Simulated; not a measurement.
# Geometry relaxation, with input and output: GaAs (part 1 of 2)

The run: geometry relaxation of GaAs (slab, 4 atoms in the cell). Method and program: DFT PBE+D3(BJ), scalar-relativistic, plane waves, PAW, PAW set soft_1, no spin polarisation.

The input holds or restrains some coordinates. Forces given for the steps count only the free coordinates.

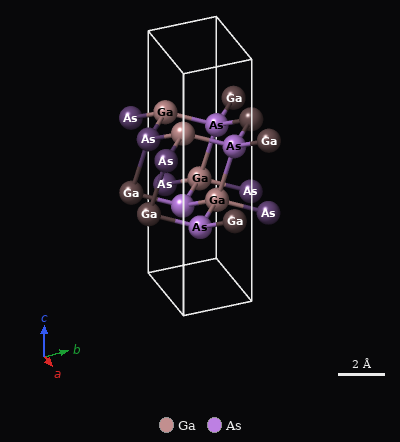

*The input geometry (ball-and-stick view of the 2 × 1 repeat of the cell, with the vacuum cut short, seen slightly off an axis; neighbours outside the cell are drawn fainter). An atom can appear more than once, as a periodic image.*

Input file
```yaml
crystal:
  lattice:
    - [4.0241507487, 0.0, 0.0]
    - [-2.0120753743, 3.485016777, 0.0]
    - [0.0, 0.0, 18.6752064846]
  atoms:
    - { symbol: Ga, position: [0.3333333333, 0.6666666667, 0.278898513] }
    - { symbol: As, position: [0.6666666667, 0.3333333333, 0.2409611912] }
    - { symbol: Ga, position: [0.3333333333, 1.1666666667, 0.4584651468] }
    - { symbol: As, position: [0.6666666667, 0.8333333333, 0.4212183859] }
basis:
  ecutwfc: 420
kpoints:
  mp_grid: { grid: [9, 9, 1] }
hamiltonian:
  xc: pbe
  pseudopotentials: { kind: paw, paw: { folder: soft_1 } }
  dispersion: d3bj
scf:
  occupations: { method: gaussian, width: 0.05 }
output:
  forces: true
  eigenvalues: true
relax:
  adjacent_minimum: "off"
  f_tol: 0.003
  max_steps: 20
  constraints: [{ site: 1 }, { sites: [0, 2, 3], fix: xy }]
efield:
  axis: 3
  dipole_correction: true
  ramp_width: 0.04
```

Hardware: 1 thread of Arm Neoverse V2, 24 GiB of memory available, shared host.

Launched with:
```bash
dft run input.yaml --threads 1 --pin off --max-ram 3072MiB --backend cpu --events-out ev --progress --plain --runs-dir out
```

Log
```
Engine: dft, aarch64-unknown-linux-gnu
Pseudopotentials: kind: paw
Pseudopotential: Ga, paw, valence charge 13, recommended cutoff 420 eV (normal), [file]
Pseudopotential: As, paw, valence charge 15, recommended cutoff 420 eV (normal), [file]
Functional definition: PBE
  parameter kappa = 0.804
  parameter beta = 0.06672455060314922
  exchange = pbe_x(kappa = kappa, mu = beta*pi^2/3)
  correlation = pbe_c(beta = beta)
Crystal: 4 atoms, lattice volume = 261.905 Å³
Basis set: ecut = 420 eV, 5151 PW (Γ), exchange–correlation on 54×54×250 points (8 copies of the dense FFT grid, shifted against one another)
Bands: 34, of which v1, the nominal top of the filled ones, is band 28 counted from 1 (27 counted from 0)
Symmetry: 2 space group operations
Space group: Cm (ITA 8), of the structure as read, at distance tolerance 6.4e-5 Å
k-points: 25 of 81 (time reversal used)
Non-local potential: Ga, projectors of the file, l = 0: 2, l = 1: 2, l = 2: 3, l = 3: 1
Non-local potential: As, projectors of the file, l = 0: 2, l = 1: 2, l = 2: 3, l = 3: 1
PAW form: soft (Blöchl's): semilocal exchange-correlation on the pseudo side does not see the compensation charge
PAW one-centre angular grid: Ga, 590 points (default); XC on 64 Gauss nodes
PAW one-centre angular grid: As, 590 points (default); XC on 64 Gauss nodes
Initial density: superposition of atomic densities (neutral atoms: chi_scale 0, normalization atom)
Initial wavefunctions: pseudopotential atomic-orbital guess
Functional: x = pbe(κ = 0.804, μ = 0.2195149727645171), c = pbe(β = 0.06672455060314922)
SCF iter   1: F=—  HF=-17279.611938 eV  |F-HF|=—  |Δ(HF+E_count)|=         —  Δρ=2.27e-2  dr2=3.09e0  ethr=3.10e-3  p=-0.000 e·Å  D=-1.29e-6 V/Å  ΔV_dip=0.00 eV  dr2_dipole=7.11e-1  V_vac-E_F(+/−)=5.75/5.75 eV  ⟨swp⟩=6.9  Hψ=3818  notcnv=0
efield: sawtooth ramp at fractional position 0.8297 (placed from the atoms, in the widest stretch of the axis that holds none; the zero of the levels goes with the place), width 0.0400; the density the first Hamiltonian is built on has a dipole p = -0.000 e·Å; the dipole correction subtracts the counter field D = -1.29e-6 V/Å, which shifts the + side's vacuum level by +0.00 eV against the − side's; the planar-averaged density in the ramp window peaks in size at 1.7e-6 e/Å³
preconditioner: auto → Resta (q_TF=auto, 2.110 Å⁻¹)  ε∞=2.0  [insulator: Δε(μ)=1.076 eV  Ē_g=13.681 eV  σ=0.050 eV  W_gap=1.00  n_scr=54 (ndim 8)  ℏωp=13.8 eV  f_vac=0.589  D(μ)=0.00/eV (n_scr^D=0)  ε∞_Penn≈2.0  vacuum switching on, ρ_ref=1.4e-2 e/Å³]
SCF iter   2: F=—  HF=-17280.398061 eV  |F-HF|=—  |Δ(HF+E_count)|=   7.86e-1  Δρ=2.39e-2  dr2=2.31e1  ethr=3.10e-3  p=0.383 e·Å  D=2.64e-1 V/Å  ΔV_dip=-4.94 eV  dr2_dipole=1.08e1  V_vac-E_F(+/−)=2.14/7.08 eV  ⟨swp⟩=4.9  Hψ=1800  notcnv=0  defer=35  recentre
preconditioner: auto → LDOS  [insulator: Δε(μ)=0.109 eV  Ē_g=13.725 eV  σ=0.050 eV  W_gap=0.86  n_scr=54 (ndim 8)  ℏωp=13.8 eV  f_vac=0.595  D(μ)=1.48/eV (n_scr^D=6)  ε∞_Penn≈2.0  β→1.0]
SCF iter   3: F=—  HF=-17279.329985 eV  |F-HF|=—  |Δ(HF+E_count)|=    1.07e0  Δρ=1.70e-2  dr2=1.76e0  ethr=3.10e-3  p=0.030 e·Å  D=2.05e-2 V/Å  ΔV_dip=-0.38 eV  dr2_dipole=4.42e-1  V_vac-E_F(+/−)=5.25/5.63 eV  ⟨swp⟩=3.2  Hψ=1429  notcnv=0  defer=35
SCF iter   4: F=—  HF=-17279.068755 eV  |F-HF|=—  |Δ(HF+E_count)|=   2.61e-1  Δρ=5.54e-3  dr2=1.68e-1  ethr=3.10e-3  p=0.119 e·Å  D=8.23e-2 V/Å  ΔV_dip=-1.54 eV  dr2_dipole=2.11e-2  V_vac-E_F(+/−)=3.89/5.43 eV  ⟨swp⟩=2.5  Hψ=1177  notcnv=0  defer=39
SCF iter   5: F=—  HF=-17279.028806 eV  |F-HF|=—  |Δ(HF+E_count)|=   3.99e-2  Δρ=1.04e-3  dr2=1.81e-2  ethr=3.00e-4  p=0.142 e·Å  D=9.84e-2 V/Å  ΔV_dip=-1.84 eV  dr2_dipole=7.28e-3  V_vac-E_F(+/−)=3.55/5.38 eV  ⟨swp⟩=3.2  Hψ=1390  notcnv=0  defer=41
SCF iter   6: F=—  HF=-17279.027694 eV  |F-HF|=—  |Δ(HF+E_count)|=   1.11e-3  Δρ=5.17e-4  dr2=4.80e-3  ethr=3.23e-5  p=0.136 e·Å  D=9.37e-2 V/Å  ΔV_dip=-1.75 eV  dr2_dipole=2.09e-3  V_vac-E_F(+/−)=3.54/5.29 eV  ⟨swp⟩=2.0  Hψ=914  notcnv=0  defer=41
SCF iter   7: F=—  HF=-17279.027321 eV  |F-HF|=—  |Δ(HF+E_count)|=   3.73e-4  Δρ=1.54e-4  dr2=4.05e-4  ethr=8.56e-6  p=0.131 e·Å  D=9.05e-2 V/Å  ΔV_dip=-1.69 eV  dr2_dipole=1.61e-4  V_vac-E_F(+/−)=3.58/5.27 eV  ⟨swp⟩=1.2  Hψ=813  notcnv=0  defer=41
SCF iter   8: F=—  HF=-17279.027298 eV  |F-HF|=—  |Δ(HF+E_count)|=   2.37e-5  Δρ=4.13e-5  dr2=1.15e-5  ethr=7.24e-7  p=0.130 e·Å  D=8.95e-2 V/Å  ΔV_dip=-1.67 eV  dr2_dipole=3.42e-6  V_vac-E_F(+/−)=3.59/5.26 eV  ⟨swp⟩=1.9  Hψ=936  notcnv=0  defer=40
SCF iter   9: F=—  HF=-17279.027280 eV  |F-HF|=—  |Δ(HF+E_count)|=   1.76e-5  Δρ=1.23e-5  dr2=5.77e-7  ethr=2.05e-8  p=0.129 e·Å  D=8.93e-2 V/Å  ΔV_dip=-1.67 eV  dr2_dipole=1.50e-7  V_vac-E_F(+/−)=3.59/5.26 eV  ⟨swp⟩=2.0  Hψ=1444  notcnv=0  defer=40
iter 10 did not close the SCF: its close was put off until two iterations running show no level that it waits for move by more than its bar (scf_convergence_deferred on its scf_iter line)
SCF iter  10: F=-17279.027280 eV  HF=-17279.027280 eV  |F-HF|=9.35e-8  |Δ(HF+E_count)|=   1.21e-7  Δρ=4.13e-6  dr2=1.21e-7  ethr=4.02e-10  p=0.129 e·Å  D=8.93e-2 V/Å  ΔV_dip=-1.67 eV  dr2_dipole=3.70e-8  V_vac-E_F(+/−)=3.59/5.26 eV  ⟨swp⟩=13.6  Hψ=4416  notcnv=0
iter 11 did not close the SCF: its close was put off until two iterations running show no level that it waits for move by more than its bar (scf_convergence_deferred on its scf_iter line)
SCF iter  11: F=-17279.027280 eV  HF=-17279.027280 eV  |F-HF|=3.04e-9  |Δ(HF+E_count)|=   2.61e-8  Δρ=1.40e-6  dr2=5.30e-9  ethr=2.16e-10  p=0.129 e·Å  D=8.93e-2 V/Å  ΔV_dip=-1.67 eV  dr2_dipole=4.67e-10  V_vac-E_F(+/−)=3.59/5.26 eV  ⟨swp⟩=4.5  Hψ=3224  notcnv=0
SCF iter  12: F=-17279.027280 eV  HF=-17279.027280 eV  |F-HF|=3.27e-10  |Δ(HF+E_count)|=   2.18e-9  Δρ=5.33e-7  dr2=5.46e-10  ethr=9.46e-12  p=0.129 e·Å  D=8.93e-2 V/Å  ΔV_dip=-1.67 eV  dr2_dipole=5.65e-12  V_vac-E_F(+/−)=3.59/5.26 eV  ⟨swp⟩=3.0  Hψ=2882  notcnv=0
SCF 1 converged in 12 iterations: F = -17279.027280 eV  dr2 = 5.46e-10
  greatest PAW one-centre occupation: 0.999 electrons in one spin orbital (limit 2), on the As atom at site 3 (counted from 0), in its partial waves of l = 2
relax step   1: F+E_penalty+E_count = -17279.02728022 eV  Δ(F+E_penalty+E_count) = +0.000e0 eV  max|allowed force component| = 8.784e-2 eV/Å  Δτ_max = 0.0000 Å  (12 SCF iters, dr2 threshold 2.25e-7 eV, accepted)
Initial density: handed on by an earlier stage of this run
Initial wavefunctions: those handed on with the density
iter 1 solved again at ethr=4.08e-6 eV; its pass at ethr=3.10e-3 eV (dr2=2.29e-3 eV) is discarded
SCF iter   1: F=—  HF=-17279.028937 eV  |F-HF|=—  |Δ(HF+E_count)|=         —  Δρ=1.24e-3  dr2=2.20e-3  ethr=4.08e-6  p=0.129 e·Å  D=8.93e-2 V/Å  ΔV_dip=-1.67 eV  dr2_dipole=2.98e-4  V_vac-E_F(+/−)=3.57/5.24 eV  ⟨swp⟩=2.0  Hψ=2611  notcnv=0  defer=38
efield: sawtooth ramp at fractional position 0.8297 (handed on by an earlier solve), width 0.0400; the density the first Hamiltonian is built on has a dipole p = 0.129 e·Å; the dipole correction subtracts the counter field D = 8.93e-2 V/Å, which shifts the + side's vacuum level by -1.67 eV against the − side's; the planar-averaged density in the ramp window peaks in size at 2.0e-6 e/Å³
preconditioner: auto → Resta (q_TF=auto, 2.110 Å⁻¹)  ε∞=2.0  [insulator: Δε(μ)=0.513 eV  Ē_g=13.885 eV  σ=0.050 eV  W_gap=1.00  n_scr=54 (ndim 8)  ℏωp=13.8 eV  f_vac=0.604  D(μ)=0.00/eV (n_scr^D=0)  ε∞_Penn≈2.0  vacuum switching on, ρ_ref=1.4e-2 e/Å³]
SCF iter   2: F=—  HF=-17279.029187 eV  |F-HF|=—  |Δ(HF+E_count)|=   2.50e-4  Δρ=6.60e-4  dr2=5.04e-3  ethr=3.93e-6  p=0.137 e·Å  D=9.45e-2 V/Å  ΔV_dip=-1.76 eV  dr2_dipole=2.48e-3  V_vac-E_F(+/−)=3.52/5.28 eV  ⟨swp⟩=2.0  Hψ=1295  notcnv=0  defer=38  recentre
SCF iter   3: F=—  HF=-17279.028768 eV  |F-HF|=—  |Δ(HF+E_count)|=   4.18e-4  Δρ=7.63e-4  dr2=1.32e-3  ethr=3.93e-6  p=0.128 e·Å  D=8.84e-2 V/Å  ΔV_dip=-1.65 eV  dr2_dipole=3.37e-4  V_vac-E_F(+/−)=3.58/5.23 eV  ⟨swp⟩=2.0  Hψ=924  notcnv=0  defer=38
SCF iter   4: F=—  HF=-17279.028644 eV  |F-HF|=—  |Δ(HF+E_count)|=   1.24e-4  Δρ=2.22e-4  dr2=4.44e-5  ethr=2.36e-6  p=0.129 e·Å  D=8.93e-2 V/Å  ΔV_dip=-1.67 eV  dr2_dipole=6.17e-7  V_vac-E_F(+/−)=3.58/5.25 eV  ⟨swp⟩=2.0  Hψ=968  notcnv=0  defer=38
SCF iter   5: F=—  HF=-17279.028638 eV  |F-HF|=—  |Δ(HF+E_count)|=   5.70e-6  Δρ=3.98e-5  dr2=4.20e-6  ethr=7.92e-8  p=0.129 e·Å  D=8.89e-2 V/Å  ΔV_dip=-1.66 eV  dr2_dipole=7.42e-8  V_vac-E_F(+/−)=3.59/5.25 eV  ⟨swp⟩=2.0  Hψ=1274  notcnv=0  defer=38
iter 6 did not close the SCF: its close was put off until two iterations running show no level that it waits for move by more than its bar (scf_convergence_deferred on its scf_iter line)
SCF iter   6: F=-17279.028640 eV  HF=-17279.028640 eV  |F-HF|=3.23e-7  |Δ(HF+E_count)|=   1.92e-6  Δρ=1.04e-5  dr2=2.52e-7  ethr=8.61e-10  p=0.128 e·Å  D=8.88e-2 V/Å  ΔV_dip=-1.66 eV  dr2_dipole=2.61e-8  V_vac-E_F(+/−)=3.59/5.25 eV  ⟨swp⟩=10.0  Hψ=4443  notcnv=0
SCF iter   7: F=-17279.028640 eV  HF=-17279.028640 eV  |F-HF|=9.06e-10  |Δ(HF+E_count)|=   6.59e-8  Δρ=4.04e-6  dr2=4.25e-8  ethr=4.51e-10  p=0.129 e·Å  D=8.88e-2 V/Å  ΔV_dip=-1.66 eV  dr2_dipole=3.78e-9  V_vac-E_F(+/−)=3.59/5.25 eV  ⟨swp⟩=3.8  Hψ=3722  notcnv=0
SCF 2 converged in 7 iterations: F = -17279.028640 eV  dr2 = 4.25e-8
relax step   2: F+E_penalty+E_count = -17279.02864027 eV  Δ(F+E_penalty+E_count) = -1.360e-3 eV  max|allowed force component| = 3.782e-2 eV/Å  Δτ_max = 0.0332 Å  (7 SCF iters, dr2 threshold 4.82e-7 eV, accepted)
SCF iter   1: F=—  HF=-17279.029084 eV  |F-HF|=—  |Δ(HF+E_count)|=         —  Δρ=4.68e-4  dr2=4.89e-4  ethr=1.26e-5  p=0.129 e·Å  D=8.88e-2 V/Å  ΔV_dip=-1.66 eV  dr2_dipole=1.33e-7  V_vac-E_F(+/−)=3.59/5.25 eV  ⟨swp⟩=3.0  Hψ=1762  notcnv=0  defer=39
efield: sawtooth ramp at fractional position 0.8297 (handed on by an earlier solve), width 0.0400; the density the first Hamiltonian is built on has a dipole p = 0.129 e·Å; the dipole correction subtracts the counter field D = 8.88e-2 V/Å, which shifts the + side's vacuum level by -1.66 eV against the − side's; the planar-averaged density in the ramp window peaks in size at 1.7e-6 e/Å³
preconditioner: auto → Resta (q_TF=auto, 2.110 Å⁻¹)  ε∞=2.0  [insulator: Δε(μ)=0.516 eV  Ē_g=13.888 eV  σ=0.050 eV  W_gap=1.00  n_scr=54 (ndim 8)  ℏωp=13.8 eV  f_vac=0.603  D(μ)=0.00/eV (n_scr^D=0)  ε∞_Penn≈2.0  vacuum switching on, ρ_ref=1.4e-2 e/Å³]
SCF iter   2: F=—  HF=-17279.029024 eV  |F-HF|=—  |Δ(HF+E_count)|=   6.02e-5  Δρ=2.23e-4  dr2=9.92e-5  ethr=8.73e-7  p=0.129 e·Å  D=8.89e-2 V/Å  ΔV_dip=-1.66 eV  dr2_dipole=5.79e-6  V_vac-E_F(+/−)=3.59/5.26 eV  ⟨swp⟩=2.2  Hψ=1214  notcnv=0  defer=39
SCF iter   3: F=—  HF=-17279.029023 eV  |F-HF|=—  |Δ(HF+E_count)|=   6.80e-7  Δρ=1.19e-4  dr2=9.93e-5  ethr=1.77e-7  p=0.128 e·Å  D=8.82e-2 V/Å  ΔV_dip=-1.65 eV  dr2_dipole=3.91e-5  V_vac-E_F(+/−)=3.60/5.24 eV  ⟨swp⟩=2.0  Hψ=936  notcnv=0  defer=39
SCF iter   4: F=—  HF=-17279.029030 eV  |F-HF|=—  |Δ(HF+E_count)|=   7.29e-6  Δρ=7.60e-5  dr2=1.24e-4  ethr=1.77e-7  p=0.130 e·Å  D=8.96e-2 V/Å  ΔV_dip=-1.67 eV  dr2_dipole=5.61e-5  V_vac-E_F(+/−)=3.58/5.25 eV  ⟨swp⟩=2.0  Hψ=900  notcnv=0  defer=39
SCF iter   5: F=—  HF=-17279.029019 eV  |F-HF|=—  |Δ(HF+E_count)|=   1.15e-5  Δρ=3.45e-5  dr2=1.89e-5  ethr=1.77e-7  p=0.129 e·Å  D=8.91e-2 V/Å  ΔV_dip=-1.66 eV  dr2_dipole=8.30e-6  V_vac-E_F(+/−)=3.59/5.25 eV  ⟨swp⟩=1.2  Hψ=814  notcnv=0  defer=39
SCF iter   6: F=—  HF=-17279.029007 eV  |F-HF|=—  |Δ(HF+E_count)|=   1.17e-5  Δρ=1.04e-5  dr2=1.26e-6  ethr=3.37e-8  p=0.129 e·Å  D=8.89e-2 V/Å  ΔV_dip=-1.66 eV  dr2_dipole=5.08e-7  V_vac-E_F(+/−)=3.59/5.25 eV  ⟨swp⟩=1.4  Hψ=820  notcnv=0  defer=39
SCF iter   7: F=-17279.029007 eV  HF=-17279.029007 eV  |F-HF|=1.55e-8  |Δ(HF+E_count)|=   9.46e-8  Δρ=2.19e-6  dr2=2.17e-8  ethr=1.60e-10  p=0.129 e·Å  D=8.89e-2 V/Å  ΔV_dip=-1.66 eV  dr2_dipole=6.56e-9  V_vac-E_F(+/−)=3.59/5.25 eV  ⟨swp⟩=9.8  Hψ=4173  notcnv=0
SCF 3 converged in 7 iterations: F = -17279.029007 eV  dr2 = 2.17e-8
```
